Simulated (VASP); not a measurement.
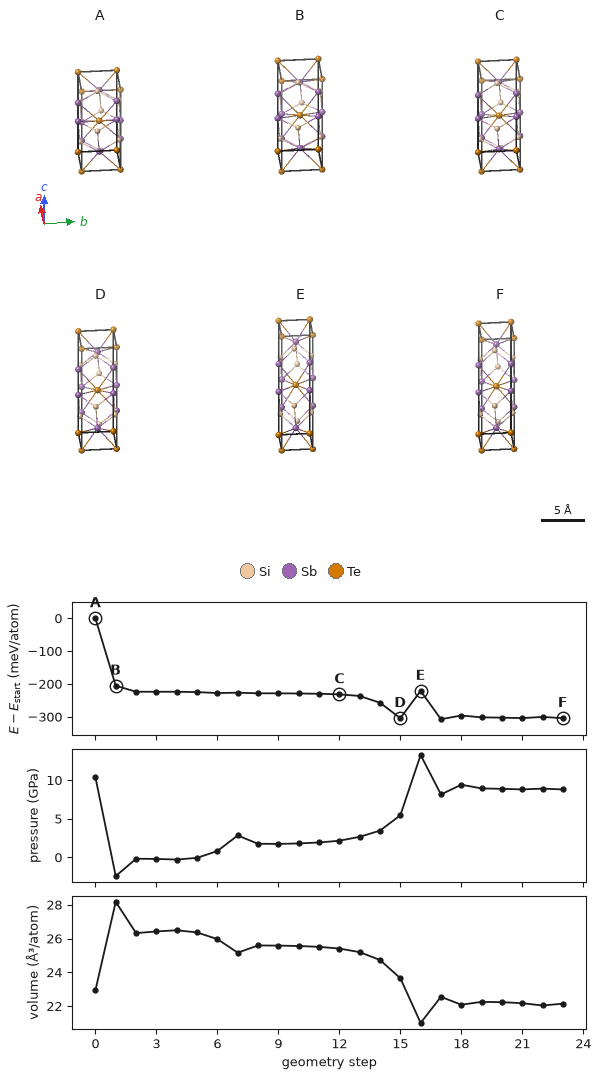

Frames of a relaxation of a crystal of Si2Sb2Te (a generated structure, set up in I4/mmm), marked on the history of the run. Style: ball-and-stick. Shown: the conventional cell (2 times the calculation's cell), from a free direction. Lengths and directions refer to the drawn axes.

The run lets cell and atoms move.

Theory: Kohn-Sham DFT of a periodic cell, PBE, VASP PAW PBE potentials, recommended in VASP 6.6.1.

Input
```
PREC = Normal ; ENCUT = 520
EDIFF = 1E-4 ; ISMEAR = 0
SIGMA = 0.15 ; LREAL = F
LASPH = T ; NELM = 60
ALGO = Fast ; ISIF = 3
LWAVE = F ; LCHARG = F
GGA = PE ; IBRION = 2
NSW = 24 ; EDIFFG = -0.08
KPAR = 2
```

Run as
```bash
cat potpaw_PBE.64/Si/POTCAR potpaw_PBE.64/Sb/POTCAR potpaw_PBE.64/Te/POTCAR > POTCAR
mpirun -np 2 vasp_std > vasp.out
```

What happens along the run?

The relaxation stopped without meeting its thresholds, so the last structure isn't shown to be converged. The largest moves relative to the cell, 0.10 Å, are those of Sb atoms. Si and Te stay in place. The volume changes by −3.4 %, with a = b 4.597 → 3.838 Å (−16.5 %), c 10.855 → 15.033 Å (+38.5 %). Near-neighbour distances that change, for instance: Sb–Sb 2.514 → 3.690 Å, Si–Si 3.251 → 2.714 Å, Sb–Te 3.485 → 3.282 Å, Sb–Si 2.721 → 2.710 Å. Bonds break: Sb–Sb (2.51 → 3.69 Å). Among the angles between lasting bonds that change: Sb–Si–Sb 115.3° → 90.2°, Si–Sb–Si 115.3° → 90.2°, Si–Sb–Si 73.3° → 60.1°. The space group stays I4/mmm (No. 139). Over 23 geometry steps the energy falls by 304 meV per atom. The largest force component goes from 4.6 to 1.2 eV/Å. The pressure goes from 10.39 to 8.81 GPa. It ran on 2 threads of Intel(R) Xeon(R) 6975P-C (Granite Rapids), on a shared host. From step 0 to 1: Sb atoms move most (0.25 Å), volume +22.8 %, energy −205 meV per atom. From step 1 to 12: Sb atoms move most (0.08 Å), volume −9.8 %, energy −26.3 meV per atom. From step 12 to 15: Sb atoms move most (0.05 Å), volume −6.9 %, energy −72.4 meV per atom. From step 15 to 16: Sb atoms move most (0.06 Å), volume −11.2 %, energy +82.9 meV per atom. From step 16 to 23: volume +5.4 %, energy −83.0 meV per atom.

The PBE cell relaxation behind this (5 atoms in its input) lasted 78 s of wall time on 2 MPI ranks of Intel Xeon 6975P-C (Granite Rapids). The machine was shared, so the time is rough.
